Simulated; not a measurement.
```tsv
atom	x (Å)	y (Å)	z (Å)
C	-2.1272	0.2804	0.4605
C	-1.2428	-0.3432	-0.3287
Si	0.5107	-0.7294	0.0944
C	1.6407	0.6712	-0.3191
Cl	3.3171	0.2332	0.0858
H	-3.1443	0.4549	0.1190
H	-1.8801	0.6244	1.4617
H	-1.5416	-0.6786	-1.3167
H	0.8875	-1.9521	-0.6611
H	0.5747	-1.0505	1.5447
H	1.3919	1.5748	0.2444
H	1.6134	0.9148	-1.3848
```

Not at a stationary point (largest force 1.2 eV/Å).

The calculation used SCF lc_wpbe, Gaussian basis.

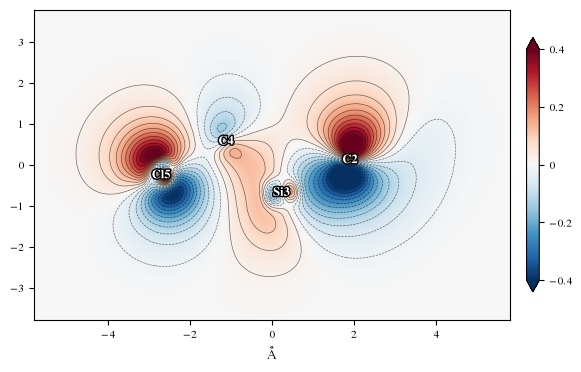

C3H7ClSi (SMILES C=C[SiH2]CCl). The HOMO−1 on the plane of atoms C2, Si3 and C4 (values in Å⁻³ᐟ²; the overall sign is arbitrary).

Describe this orbital and give its energy.

Answer. It lies mainly on C2 (about 30 %), Cl5 (about 25 %), C1 (about 20 %) and Si3 (about 10 %). Its energy is −11.06 eV.

Run time: the run behind this (12 atoms in its input) took 6.5 s of wall time on one thread of Arm Neoverse V1. The host was shared, and the program was a development build.
